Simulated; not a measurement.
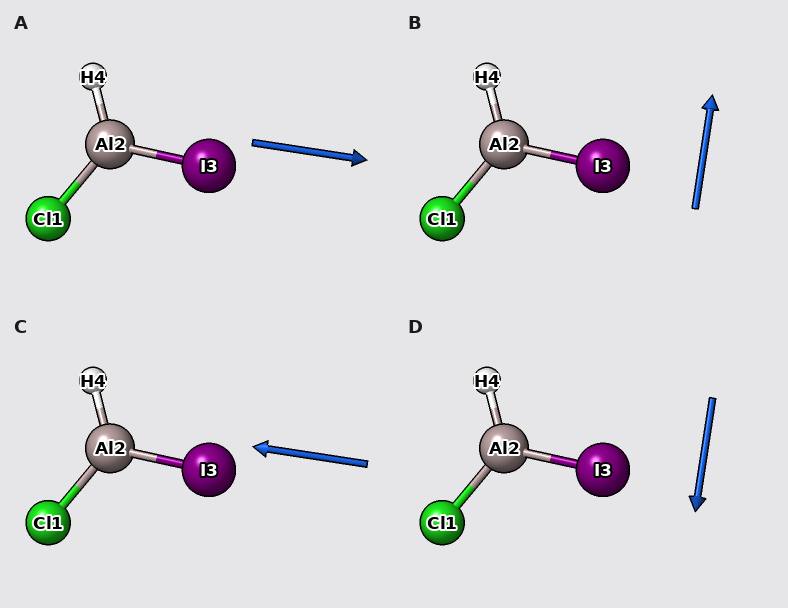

The same molecule four times, each with an arrow. Computed geometry: PBE0-D4/def2-TZVP optimisation. No frequency run is at hand to confirm it as a minimum. Level of theory: RKS PBE0-D4/def2-TZVP, core potentials on I.

### Which arrow points along the dipole moment, from the negative to the positive end?

B. The dipole moment is 0.86 D; it points from the side of Cl1 to the side of H4 (the outermost atoms at the two ends).

Timing: the PBE0-D4/def2-TZVP relaxation behind this (4 atoms in its input) took 21 s of wall time on 2 threads (processor not recorded). The program was a development build.
